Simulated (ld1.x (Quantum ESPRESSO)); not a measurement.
**A TM potential for tellurium, from input to tests**

Aim: build the potential from the settings below, then test how well it stands in for the atom: other configurations, scattering, ghost states and the plane-wave cutoff that it needs.

The numbers are computed with ld1.x (Quantum ESPRESSO) 7.5 (LDA (PZ), non-relativistic, spin-unpolarised reference atom).

## (1) Starting point

The settings as typed:

- element: tellurium (Te, Z = 52)
- type: norm-conserving Troullier–Martins (Kleinman–Bylander form)
- frozen core: [Kr]
- valence charge: 16
- reference configuration: 4d10 5s2 5p4
- partial waves: 5s (bound): rc 1.90 bohr; 5p (bound): rc 2.10 bohr; 4d (bound): rc 1.40 bohr
- local potential: the d channel
- core correction: not asked for

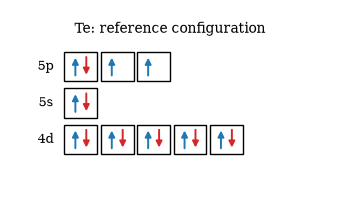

The outer shells as boxes. The arrows follow Hund's rule for the drawing; the calculation itself is spin-unpolarised.

The nodes and maxima of the atom's own shells, from an earlier all-electron run, set the scale for the radii.

All-electron outer shells of the reference configuration (LDA (PZ), non-relativistic, ld1.x):

```json
{"shell": "4s", "level (eV)": "-151.64", "outermost node (bohr)": "0.40", "outermost maximum (bohr)": "0.73"}
{"shell": "4p", "level (eV)": "-111.56", "outermost node (bohr)": "0.39", "outermost maximum (bohr)": "0.75"}
{"shell": "4d", "level (eV)": "-43.76", "outermost node (bohr)": "0.36", "outermost maximum (bohr)": "0.81"}
{"shell": "5s", "level (eV)": "-14.18", "outermost node (bohr)": "0.95", "outermost maximum (bohr)": "1.87"}
{"shell": "5p", "level (eV)": "-6.17", "outermost node (bohr)": "1.01", "outermost maximum (bohr)": "2.17"}
```

## (2) Generation

File Te.in:

```
 &input
   title='Te', zed=52., rel=0, dft='PZ', iswitch=3,
   config='[Kr] 4d10 5s2 5p4',
   nld=3, rlderiv=2.30, eminld=-5.0, emaxld=5.0, deld=0.02
 /
 &inputp
   pseudotype=2, tm=.true., lloc=2,
   nlcc=.false.,
   file_pseudopw='Te.UPF', file_wfcaegen='ae.wfc', file_wfcncgen='nc.wfc', file_beta='beta', file_chi='chi'
 /
3
5S  1  0   2.00   0.00  1.90  1.90  0.0
5P  2  1   4.00   0.00  2.10  2.10  0.0
4D  3  2  10.00   0.00  1.40  1.40  0.0
 &test
   configts(1)='4d10 5s2 5p4'
 /
```

The run is started by

```
$ ld1.x < Te.in > Te.out
```

The output, Te.out (without the banner and most projector matrices):

```text
     Program LD1 v.7.5
     --------------------------- All-electron run ----------------------------

     Te

     atomic number is 52.00
     dft =PZ   lsd =0 sic =0 latt =0  beta=0.20 tr2=1.0E-14
     Exchange-correlation= PZ
                           (   1   1   0   0   0   0   0)
     mesh =1245 r(mesh) =  99.36066 a.u. xmin = -7.00 dx = 0.01250
     1 Ry =  13.60569312 eV

     n l     nl                  e(Ry)          e(Ha)          e(eV)
     1 0     1S 1( 2.00)     -2231.6655     -1115.8328    -30363.3560
     2 0     2S 1( 2.00)      -334.0446      -167.0223     -4544.9081
     2 1     2P 1( 6.00)      -313.6183      -156.8092     -4266.9944
     3 0     3S 1( 2.00)       -66.2752       -33.1376      -901.7203
     3 1     3P 1( 6.00)       -57.7217       -28.8608      -785.3431
     4 0     4S 1( 2.00)       -11.1450        -5.5725      -151.6355
     4 1     4P 1( 6.00)        -8.1995        -4.0997      -111.5593
     3 2     3D 1(10.00)       -41.7760       -20.8880      -568.3910
     4 2     4D 1(10.00)        -3.2160        -1.6080       -43.7561
     5 0     5S 1( 2.00)        -1.0422        -0.5211       -14.1792
     5 1     5P 1( 4.00)        -0.4536        -0.2268        -6.1716

     final scf error:  2.4E-15 reached in  41 iterations

     Etot =  -13217.220355 Ry,   -6608.610177 Ha, -179829.444085 eV

     Ekin =   13210.094402 Ry,    6605.047201 Ha,  179732.490563 eV
     Encl =  -31404.108395 Ry,  -15702.054197 Ha, -427274.661623 eV
     Eh   =    5307.897539 Ry,    2653.948770 Ha,   72217.625046 eV
     Exc  =    -331.103901 Ry,    -165.551951 Ha,   -4504.898071 eV

     normalization and overlap integrals

     s(1S/1S) =  1.000000  <r> =   0.0293  <r2> =    0.0011  r(max) =   0.0195
     s(2S/2S) =  1.000000  <r> =   0.1261  <r2> =    0.0187  r(max) =   0.1066
     s(2P/2P) =  1.000000  <r> =   0.1074  <r2> =    0.0140  r(max) =   0.0841
     s(3S/3S) =  1.000000  <r> =   0.3363  <r2> =    0.1291  r(max) =   0.3046
     s(3P/3P) =  1.000000  <r> =   0.3267  <r2> =    0.1236  r(max) =   0.2934
     s(4S/4S) =  1.000000  <r> =   0.7951  <r2> =    0.7146  r(max) =   0.7307
     s(4P/4P) =  1.000000  <r> =   0.8342  <r2> =    0.7939  r(max) =   0.7492
     s(3D/3D) =  1.000000  <r> =   0.2972  <r2> =    0.1045  r(max) =   0.2372
     s(4D/4D) =  1.000000  <r> =   0.9654  <r2> =    1.0953  r(max) =   0.8076
     s(5S/5S) =  1.000000  <r> =   2.1637  <r2> =    5.3212  r(max) =   1.8659
     s(5P/5P) =  1.000000  <r> =   2.6794  <r2> =    8.3195  r(max) =   2.1679

     ------------------------ End of All-electron run ------------------------

     --------------------- Generating NC pseudopotential ---------------------

      Generating local pot.: lloc=2, matching radius rcloc =   1.4000

      Wfc   5S  rcut= 1.913  Using Troullier-Martins method

      Wfc   5P  rcut= 2.114  Using Troullier-Martins method

     ------------------- End of pseudopotential generation -------------------

     [... the all-electron block is printed once more ...]


     Computing logarithmic derivative in   2.29338
     Computing logarithmic derivative in   2.29338
     Computing the partial wave expansion
     R is outside the sphere for l=    0 j= 0.00
     R is outside the sphere for l=    1 j= 0.00
       no projector for channel:   2

     ---------------------- Testing the pseudopotential ----------------------

     Te

     atomic number is 52.00   valence charge is 16.00
     dft =PZ   lsd =0 sic =0 latt =0  beta=0.20 tr2=1.0E-14
     mesh =1245 r(mesh) =  99.36066 xmin = -7.00 dx = 0.01250

     n l     nl             e AE (Ry)        e PS (Ry)    De AE-PS (Ry)
     3 2     4D   1(10.00)       -3.21602       -3.21602       -0.00000
     1 0     5S   1( 2.00)       -1.04215       -1.04215       -0.00000
     2 1     5P   1( 4.00)       -0.45361       -0.45360       -0.00000

     eps = 9.1E-15  iter = 28

     Etot =  -13217.220355 Ry,   -6608.610177 Ha, -179829.444085 eV
     Etotps =  -189.163840 Ry,     -94.581920 Ha,   -2573.705154 eV

     Ekin =     128.820144 Ry,      64.410072 Ha,    1752.687348 eV
     Encl =    -462.303017 Ry,    -231.151508 Ha,   -6289.952975 eV
     Ehrt =     159.186270 Ry,      79.593135 Ha,    2165.839541 eV
     Ecxc =     -19.458536 Ry,      -9.729268 Ha,    -264.746864 eV
     Epseu=       4.591298 Ry,       2.295649 Ha,      62.467796 eV

     ---------------------- End of pseudopotential test ----------------------
```

Wall time 2.5 s (1 thread, shared host). This counts the later configuration tests of the new file too.

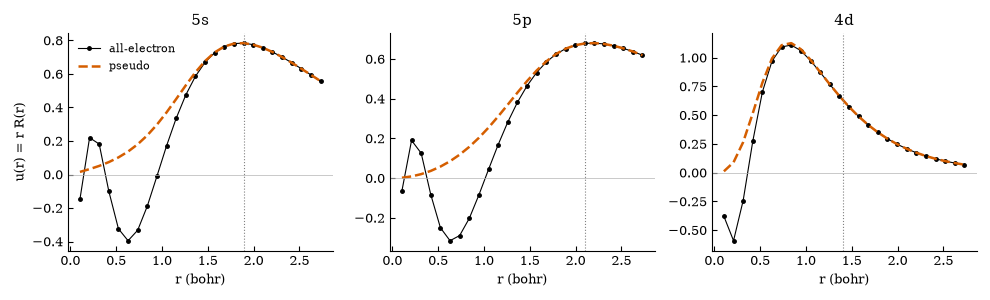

Bound waves of the atom and their pseudo partners (5s, 5p, 4d), with the matching radii dotted. The curves join 26 sampled radii, too few to resolve the innermost nodes.

(Continued in part 2 of 2.)
